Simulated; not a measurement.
**Geometry relaxation, with input and output: TiO₂ (part 1 of 3)**

System: TiO₂ (6 atoms in the cell).
Method: DFT, PBE, PAW with the program's default frozen-core files, scalar-relativistic, no spin polarisation.

The structure was built on a prototype by a generator; it need not be a known phase. It belongs to a series of runs on one base structure; here: cell relaxed at zero pressure.

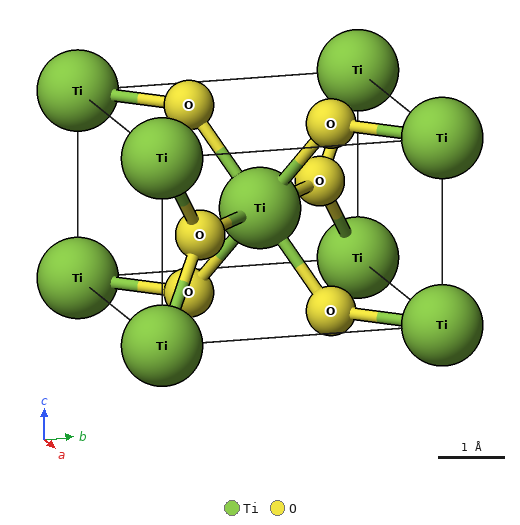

The structure as given in the input (ball-and-stick view of the cell of the calculation, seen slightly off an axis). An atom can appear more than once, as a periodic image.

Input
```yaml
crystal:
  lattice:
    - [4.4964431302, 0.0, 0.0]
    - [0.0, 4.4964431302, 0.0]
    - [0.0, 0.0, 2.967652466]
  atoms:
    - { symbol: Ti, position: [0.0, 0.0, 0.0] }
    - { symbol: Ti, position: [0.5, 0.5, 0.5] }
    - { symbol: O, position: [0.305, 0.305, 0.0] }
    - { symbol: O, position: [0.695, 0.695, 0.0] }
    - { symbol: O, position: [0.805, 0.195, 0.5] }
    - { symbol: O, position: [0.195, 0.805, 0.5] }
kpoints:
  mp_grid: { grid: [7, 7, 11] }
scf:
  occupations: { method: fermi_dirac, width: 0.1 }
hamiltonian:
  xc: pbe
  pseudopotentials: { kind: paw }
output:
  forces: true
  stress: true
  write_density: true
  write_potential: true
  elf: true
  volumetric_format: npy
relax:
  f_tol: 0.005
  max_steps: 40
  cell: {}
```

Machine: 2 threads of AMD EPYC (Zen 3), 32 GiB of memory available, shared host.

Launch command:
```bash
dft run input.yaml --threads 2 --pin off --max-ram 5120MiB --backend cpu --events-out ev --progress --plain --runs-dir out
```

Output
```
Engine: dft, x86_64-unknown-linux-gnu
Pseudopotentials: kind: paw
Pseudopotential: Ti, paw, valence charge 12, recommended cutoff 420 eV (normal), Ti.paw
Pseudopotential: O, paw, valence charge 6, recommended cutoff 420 eV (normal), O.paw
Functional definition: PBE
  parameter kappa = 0.804
  parameter beta = 0.06672455060314922
  exchange = pbe_x(kappa = kappa, mu = beta*pi^2/3)
  correlation = pbe_c(beta = beta)
Crystal: 6 atoms, lattice volume = 60.000 Å³
Basis set: ecut = 420 eV, 1161 PW (Γ), exchange–correlation on 64×64×40 points (8 copies of the dense FFT grid, shifted against one another)
Bands: 30, of which v1, the nominal top of the filled ones, is band 24 counted from 1 (23 counted from 0)
Symmetry: 16 space group operations
Space group: P42/mnm (ITA 136), of the structure as read, at distance tolerance 3.9e-5 Å
k-points: 60 of 539
Non-local potential: Ti, projectors of the file, l = 0: 3, l = 1: 2, l = 2: 3, l = 3: 1
Non-local potential: O, projectors of the file, l = 0: 2, l = 1: 2, l = 2: 1
PAW form: soft (Blöchl's): semilocal exchange-correlation on the pseudo side does not see the compensation charge
PAW one-centre angular grid: Ti, 590 points (default); XC on 64 Gauss nodes
PAW one-centre angular grid: O, 110 points (default); XC on 64 Gauss nodes
Initial density: superposition of atomic densities (neutral atoms: chi_scale 0, normalization atom), corrected by the library's trained network
Initial wavefunctions: pseudopotential atomic-orbital guess
Functional: x = pbe(κ = 0.804, μ = 0.2195149727645171), c = pbe(β = 0.06672455060314922)
SCF iter   1: F=—  HF=-7277.112864 eV  |F-HF|=—  |Δ(HF+E_count)|=         —  Δρ=1.93e-3  dr2=8.70e-4  ethr=1.77e-3  ⟨swp⟩=4.9  Hψ=7180  notcnv=0
preconditioner: auto → Resta (q_TF=auto, 2.629 Å⁻¹)  ε∞=8.9  [insulator: Δε(μ)=1.950 eV  Ē_g=9.646 eV  σ=0.100 eV  W_gap=1.00  n_scr=18 (ndim 8)  ℏωp=27.1 eV  f_vac=0.007  D(μ)=0.00/eV (n_scr^D=0)  ε∞_Penn≈8.9]
SCF iter   2: F=—  HF=-7277.113667 eV  |F-HF|=—  |Δ(HF+E_count)|=   8.03e-4  Δρ=1.03e-3  dr2=2.54e-4  ethr=1.81e-6  ⟨swp⟩=2.4  Hψ=3165  notcnv=0
SCF iter   3: F=—  HF=-7277.114110 eV  |F-HF|=—  |Δ(HF+E_count)|=   4.43e-4  Δρ=1.43e-4  dr2=1.16e-5  ethr=5.28e-7  ⟨swp⟩=2.1  Hψ=3240  notcnv=0
SCF iter   4: F=—  HF=-7277.114065 eV  |F-HF|=—  |Δ(HF+E_count)|=   4.51e-5  Δρ=4.63e-5  dr2=1.57e-6  ethr=2.42e-8  ⟨swp⟩=2.3  Hψ=2613  notcnv=0
iter 5 did not close the SCF: its close was put off for the readings that it lacked (scf_convergence_deferred on its scf_iter line)
SCF iter   5: F=-7277.114066 eV  HF=-7277.114066 eV  |F-HF|=4.95e-8  |Δ(HF+E_count)|=   7.71e-7  Δρ=1.17e-5  dr2=9.86e-8  ethr=3.28e-9  ⟨swp⟩=2.1  Hψ=2638  notcnv=0
SCF iter   6: F=-7277.114066 eV  HF=-7277.114066 eV  |F-HF|=4.19e-9  |Δ(HF+E_count)|=   6.11e-8  Δρ=3.28e-6  dr2=6.79e-9  ethr=2.05e-10  ⟨swp⟩=5.5  Hψ=10194  notcnv=0
SCF 1 converged in 6 iterations: F = -7277.114066 eV  dr2 = 6.79e-9
  greatest PAW one-centre occupation: 0.999 electrons in one spin orbital (limit 2), on the Ti atom at site 0 (counted from 0), in its partial waves of l = 0
relax step   1: F+E_penalty+E_count = -7277.11406579 eV  Δ(F+E_penalty+E_count) = +0.000e0 eV  max|allowed force component| = 1.701e-1 eV/Å  Δτ_max = 0.0000 Å  P = +14.811 GPa  Ω = 60.000 Å³  (6 SCF iters, dr2 threshold 1.00e-7 eV, accepted)
Crystal: 6 atoms, lattice volume = 62.519 Å³
Basis set: ecut = 420 eV, 1217 PW (Γ), exchange–correlation on 64×64×40 points (8 copies of the dense FFT grid, shifted against one another)
Initial density: handed on by an earlier stage of this run
Initial wavefunctions: those handed on with the density
iter 1 solved again at ethr=1.01e-4 eV; its pass at ethr=3.10e-3 eV (dr2=4.84e-2 eV) is discarded
SCF iter   1: F=—  HF=-7277.275383 eV  |F-HF|=—  |Δ(HF+E_count)|=         —  Δρ=9.81e-3  dr2=5.05e-2  ethr=1.01e-4  ⟨swp⟩=1.0  Hψ=10211  notcnv=0
preconditioner: auto → Resta (q_TF=auto, 2.611 Å⁻¹)  ε∞=9.1  [insulator: Δε(μ)=1.744 eV  Ē_g=9.360 eV  σ=0.100 eV  W_gap=1.00  n_scr=18 (ndim 8)  ℏωp=26.6 eV  f_vac=0.029  D(μ)=0.00/eV (n_scr^D=0)  ε∞_Penn≈9.1]
SCF iter   2: F=—  HF=-7277.267424 eV  |F-HF|=—  |Δ(HF+E_count)|=   7.96e-3  Δρ=4.87e-3  dr2=1.51e-2  ethr=1.01e-4  ⟨swp⟩=2.0  Hψ=3116  notcnv=0
SCF iter   3: F=—  HF=-7277.265429 eV  |F-HF|=—  |Δ(HF+E_count)|=   1.99e-3  Δρ=1.91e-3  dr2=2.52e-3  ethr=3.14e-5  ⟨swp⟩=2.0  Hψ=2289  notcnv=0
SCF iter   4: F=—  HF=-7277.265410 eV  |F-HF|=—  |Δ(HF+E_count)|=   1.91e-5  Δρ=5.65e-4  dr2=2.80e-4  ethr=5.25e-6  ⟨swp⟩=2.5  Hψ=2702  notcnv=0
SCF iter   5: F=—  HF=-7277.265565 eV  |F-HF|=—  |Δ(HF+E_count)|=   1.55e-4  Δρ=1.20e-4  dr2=9.63e-6  ethr=5.84e-7  ⟨swp⟩=2.0  Hψ=2756  notcnv=0
SCF iter   6: F=—  HF=-7277.265575 eV  |F-HF|=—  |Δ(HF+E_count)|=   1.02e-5  Δρ=2.77e-5  dr2=6.21e-7  ethr=2.01e-8  ⟨swp⟩=2.0  Hψ=2686  notcnv=0
SCF iter   7: F=-7277.265576 eV  HF=-7277.265576 eV  |F-HF|=1.58e-8  |Δ(HF+E_count)|=   4.34e-7  Δρ=5.22e-6  dr2=1.71e-8  ethr=1.25e-9  ⟨swp⟩=8.0  Hψ=10796  notcnv=0
SCF 2 converged in 7 iterations: F = -7277.265576 eV  dr2 = 1.71e-8
  greatest PAW one-centre occupation: 0.999 electrons in one spin orbital (limit 2), on the Ti atom at site 1 (counted from 0), in its partial waves of l = 0
relax step   2: F+E_penalty+E_count = -7277.26557582 eV  Δ(F+E_penalty+E_count) = -1.515e-1 eV  max|allowed force component| = 1.303e-1 eV/Å  Δτ_max = 0.0135 Å  P = +3.790 GPa  Ω = 62.519 Å³  energy of the carried Pulay correction = -1.171e-2 eV  (7 SCF iters, dr2 threshold 6.00e-7 eV, accepted)
Crystal: 6 atoms, lattice volume = 63.516 Å³
iter 1 solved again at ethr=9.53e-6 eV; its pass at ethr=3.10e-3 eV (dr2=4.57e-3 eV) is discarded
SCF iter   1: F=—  HF=-7277.277742 eV  |F-HF|=—  |Δ(HF+E_count)|=         —  Δρ=3.02e-3  dr2=4.84e-3  ethr=9.53e-6  ⟨swp⟩=1.1  Hψ=9639  notcnv=0
preconditioner: auto → Resta (q_TF=auto, 2.604 Å⁻¹)  ε∞=9.0  [insulator: Δε(μ)=1.797 eV  Ē_g=9.301 eV  σ=0.100 eV  W_gap=1.00  n_scr=18 (ndim 8)  ℏωp=26.4 eV  f_vac=0.025  D(μ)=0.00/eV (n_scr^D=0)  ε∞_Penn≈9.0]
SCF iter   2: F=—  HF=-7277.276969 eV  |F-HF|=—  |Δ(HF+E_count)|=   7.73e-4  Δρ=1.52e-3  dr2=1.54e-3  ethr=9.53e-6  ⟨swp⟩=2.0  Hψ=2760  notcnv=0
SCF iter   3: F=—  HF=-7277.276772 eV  |F-HF|=—  |Δ(HF+E_count)|=   1.98e-4  Δρ=6.33e-4  dr2=2.71e-4  ethr=3.20e-6  ⟨swp⟩=2.0  Hψ=2215  notcnv=0
SCF iter   4: F=—  HF=-7277.276840 eV  |F-HF|=—  |Δ(HF+E_count)|=   6.81e-5  Δρ=2.10e-4  dr2=3.48e-5  ethr=5.64e-7  ⟨swp⟩=2.2  Hψ=2768  notcnv=0
SCF iter   5: F=—  HF=-7277.276853 eV  |F-HF|=—  |Δ(HF+E_count)|=   1.26e-5  Δρ=4.32e-5  dr2=1.46e-6  ethr=7.26e-8  ⟨swp⟩=2.0  Hψ=2540  notcnv=0
SCF iter   6: F=-7277.276854 eV  HF=-7277.276854 eV  |F-HF|=2.86e-8  |Δ(HF+E_count)|=   1.67e-6  Δρ=9.19e-6  dr2=7.65e-8  ethr=1.25e-9  ⟨swp⟩=8.7  Hψ=11087  notcnv=0
SCF 3 converged in 6 iterations: F = -7277.276854 eV  dr2 = 7.65e-8
relax step   3: F+E_penalty+E_count = -7277.27685433 eV  Δ(F+E_penalty+E_count) = -1.128e-2 eV  max|allowed force component| = 7.531e-2 eV/Å  Δτ_max = 0.0073 Å  P = +0.065 GPa  Ω = 63.516 Å³  energy of the carried Pulay correction = -1.621e-2 eV  (6 SCF iters, dr2 threshold 6.00e-7 eV, accepted)
Crystal: 6 atoms, lattice volume = 63.652 Å³
Basis set: ecut = 420 eV, 1241 PW (Γ), exchange–correlation on 64×64×40 points (8 copies of the dense FFT grid, shifted against one another)
iter 1 solved again at ethr=7.69e-7 eV; its pass at ethr=3.10e-3 eV (dr2=3.69e-4 eV) is discarded
SCF iter   1: F=—  HF=-7277.277926 eV  |F-HF|=—  |Δ(HF+E_count)|=         —  Δρ=8.12e-4  dr2=4.13e-4  ethr=7.69e-7  ⟨swp⟩=2.0  Hψ=9620  notcnv=0
preconditioner: auto → Resta (q_TF=auto, 2.603 Å⁻¹)  ε∞=9.0  [insulator: Δε(μ)=1.823 eV  Ē_g=9.306 eV  σ=0.100 eV  W_gap=1.00  n_scr=18 (ndim 8)  ℏωp=26.3 eV  f_vac=0.021  D(μ)=0.00/eV (n_scr^D=0)  ε∞_Penn≈9.0]
SCF iter   2: F=—  HF=-7277.277899 eV  |F-HF|=—  |Δ(HF+E_count)|=   2.71e-5  Δρ=4.62e-4  dr2=1.24e-4  ethr=7.69e-7  ⟨swp⟩=2.1  Hψ=2633  notcnv=0
SCF iter   3: F=—  HF=-7277.277876 eV  |F-HF|=—  |Δ(HF+E_count)|=   2.26e-5  Δρ=2.49e-4  dr2=4.18e-5  ethr=2.58e-7  ⟨swp⟩=2.3  Hψ=2704  notcnv=0
SCF iter   4: F=—  HF=-7277.277866 eV  |F-HF|=—  |Δ(HF+E_count)|=   9.87e-6  Δρ=5.32e-5  dr2=7.43e-7  ethr=8.71e-8  ⟨swp⟩=2.1  Hψ=2727  notcnv=0
SCF iter   5: F=-7277.277866 eV  HF=-7277.277866 eV  |F-HF|=2.00e-8  |Δ(HF+E_count)|=   4.10e-7  Δρ=6.98e-6  dr2=1.65e-8  ethr=1.25e-9  ⟨swp⟩=8.2  Hψ=10691  notcnv=0
SCF 4 converged in 5 iterations: F = -7277.277866 eV  dr2 = 1.65e-8
relax step   4: F+E_penalty+E_count = -7277.27786645 eV  Δ(F+E_penalty+E_count) = -1.012e-3 eV  max|allowed force component| = 5.068e-2 eV/Å  Δτ_max = 0.0023 Å  P = -0.245 GPa  Ω = 63.652 Å³  energy of the carried Pulay correction = -1.682e-2 eV  (5 SCF iters, dr2 threshold 6.00e-7 eV, accepted)
Crystal: 6 atoms, lattice volume = 63.657 Å³
iter 1 solved again at ethr=1.08e-6 eV; its pass at ethr=3.10e-3 eV (dr2=5.20e-4 eV) is discarded
SCF iter   1: F=—  HF=-7277.278909 eV  |F-HF|=—  |Δ(HF+E_count)|=         —  Δρ=9.50e-4  dr2=5.99e-4  ethr=1.08e-6  ⟨swp⟩=2.0  Hψ=9552  notcnv=0
preconditioner: auto → Resta (q_TF=auto, 2.603 Å⁻¹)  ε∞=9.0  [insulator: Δε(μ)=1.853 eV  Ē_g=9.319 eV  σ=0.100 eV  W_gap=1.00  n_scr=18 (ndim 8)  ℏωp=26.3 eV  f_vac=0.021  D(μ)=0.00/eV (n_scr^D=0)  ε∞_Penn≈9.0]
SCF iter   2: F=—  HF=-7277.278781 eV  |F-HF|=—  |Δ(HF+E_count)|=   1.29e-4  Δρ=5.34e-4  dr2=1.89e-4  ethr=1.08e-6  ⟨swp⟩=2.6  Hψ=2570  notcnv=0
SCF iter   3: F=—  HF=-7277.278741 eV  |F-HF|=—  |Δ(HF+E_count)|=   3.97e-5  Δρ=5.18e-4  dr2=1.72e-4  ethr=3.94e-7  ⟨swp⟩=2.0  Hψ=2760  notcnv=0
SCF iter   4: F=—  HF=-7277.278710 eV  |F-HF|=—  |Δ(HF+E_count)|=   3.11e-5  Δρ=8.02e-5  dr2=2.41e-6  ethr=3.57e-7  ⟨swp⟩=2.0  Hψ=2267  notcnv=0
SCF iter   5: F=-7277.278711 eV  HF=-7277.278711 eV  |F-HF|=3.02e-9  |Δ(HF+E_count)|=   7.03e-7  Δρ=1.90e-5  dr2=1.96e-7  ethr=1.25e-9  ⟨swp⟩=8.9  Hψ=11174  notcnv=0
SCF 5 converged in 5 iterations: F = -7277.278711 eV  dr2 = 1.96e-7
relax step   5: F+E_penalty+E_count = -7277.27871064 eV  Δ(F+E_penalty+E_count) = -8.442e-4 eV  max|allowed force component| = 5.725e-3 eV/Å  Δτ_max = 0.0041 Å  P = +0.053 GPa  Ω = 63.657 Å³  energy of the carried Pulay correction = -1.684e-2 eV  (5 SCF iters, dr2 threshold 6.00e-7 eV, accepted)
Crystal: 6 atoms, lattice volume = 63.667 Å³
iter 1 solved again at ethr=4.30e-9 eV; its pass at ethr=3.10e-3 eV (dr2=2.06e-6 eV) is discarded
SCF iter   1: F=—  HF=-7277.278650 eV  |F-HF|=—  |Δ(HF+E_count)|=         —  Δρ=6.32e-5  dr2=1.89e-6  ethr=4.30e-9  ⟨swp⟩=2.4  Hψ=9551  notcnv=0
preconditioner: auto → Resta (q_TF=auto, 2.603 Å⁻¹)  ε∞=9.0  [insulator: Δε(μ)=1.858 eV  Ē_g=9.321 eV  σ=0.100 eV  W_gap=1.00  n_scr=18 (ndim 8)  ℏωp=26.3 eV  f_vac=0.021  D(μ)=0.00/eV (n_scr^D=0)  ε∞_Penn≈9.0]
SCF iter   2: F=—  HF=-7277.278674 eV  |F-HF|=—  |Δ(HF+E_count)|=   2.42e-5  Δρ=3.42e-5  dr2=6.30e-7  ethr=3.93e-9  ⟨swp⟩=2.5  Hψ=2834  notcnv=0
SCF iter   3: F=—  HF=-7277.278674 eV  |F-HF|=—  |Δ(HF+E_count)|=   5.48e-8  Δρ=2.84e-5  dr2=4.88e-7  ethr=1.31e-9  ⟨swp⟩=2.4  Hψ=3078  notcnv=0
SCF iter   4: F=-7277.278674 eV  HF=-7277.278674 eV  |F-HF|=1.66e-9  |Δ(HF+E_count)|=   8.30e-8  Δρ=4.59e-6  dr2=8.13e-9  ethr=2.09e-11  ⟨swp⟩=6.3  Hψ=11122  notcnv=0
SCF 6 converged in 4 iterations: F = -7277.278674 eV  dr2 = 8.13e-9
relax step   6: F+E_penalty+E_count = -7277.27867392 eV  Δ(F+E_penalty+E_count) = +3.673e-5 eV  max|allowed force component| = 3.380e-5 eV/Å  Δτ_max = 0.0004 Å  P = +0.001 GPa  Ω = 63.667 Å³  energy of the carried Pulay correction = -1.689e-2 eV  (4 SCF iters, dr2 threshold 1.01e-8 eV, accepted)
Initial wavefunctions: pseudopotential atomic-orbital guess (no wavefunctions were taken with the density)
iter 1 solved again at ethr=1.18e-7 eV; its pass at ethr=3.10e-3 eV (dr2=5.65e-5 eV) is discarded
```

Run time: the run behind this (6 atoms in its input) took 23 s of wall time on 2 threads of AMD EPYC 7R43 (Zen 3). The machine was shared with other jobs. The program was a development build.
